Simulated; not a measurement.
**BH5O (B(H2O)H3): methods side by side**

BH5O: 7 atoms, total charge 0, spin state singlet. SMILES: `[H]B([H])([H])<-O`. Geometry: relaxed at GFN2-xTB.

```tsv
atom	x (Å)	y (Å)	z (Å)
B	0.0678	-0.1117	-0.6689
O	0.1008	-0.1466	1.0307
H	-0.8361	-0.1426	1.2525
H	0.4863	0.7089	1.2448
H	1.2101	-0.0685	-0.9703
H	-0.5443	0.8763	-0.9302
H	-0.4847	-1.1158	-0.9586
```

Quantity: the energy change with the O2–H4 bond stretched from 0.962 to 1.925 Å, in eV. The values are calculated.

| level | kind | program | value (eV) | less FCI/STO-3G | CPU time (all runs) |
| --- | --- | --- | --- | --- | --- |
| HF/STO-3G (restricted) | Hartree–Fock | unnamed code | 7.37 | +3.35 | 0.1 s |
| SVWN5/STO-3G (restricted) | LDA | unnamed code | 4.70 | +0.68 | 1.1 s |
| PBE/STO-3G (restricted) | GGA | unnamed code | 4.41 | +0.39 | 1.7 s |
| wB97M-V/STO-3G (restricted) | range-separated hybrid | unnamed code | 5.51 | +1.49 | 29 s |
| RPA@PBE/STO-3G (restricted) | RPA | unnamed code | 4.50 | +0.48 | 2.5 s |
| MP2/STO-3G (restricted) | perturbation theory | unnamed code | 5.30 | +1.28 | 0.13 s |
| CCSDTQ/STO-3G (restricted) | coupled cluster or CI | unnamed code | 4.03 | +0.01 | 8 s |
| FCI/STO-3G | exact in the basis | unnamed code | 4.02 | 0.00 | 23 s |

FCI/STO-3G is exact within its basis and frozen core, so for wave-function methods in that basis the difference is their error; functionals converge differently with the basis, so for them it is only a difference. A spin-restricted reference rises too steeply as a bond breaks; here HF/STO-3G, SVWN5/STO-3G, wB97M-V/STO-3G, RPA@PBE/STO-3G, MP2/STO-3G lie well above the multireference or unrestricted value. The first shape isn't each level's own minimum. The values span 4.02 to 7.37 eV. All rows use very small basis sets, so none should be taken for the real molecule's value. In so small a basis fixed costs decide the times, and correlated methods can beat functionals. Times are those of the runs behind each value, whatever else they computed, on shared processors: orders of magnitude only.

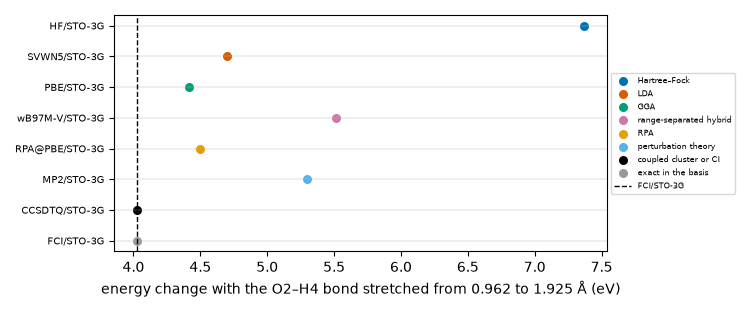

The values of the table, level by level.

Hardware used for the timed runs behind this: one thread of Arm Neoverse V2. The hosts were shared with other jobs. The program was a development build.
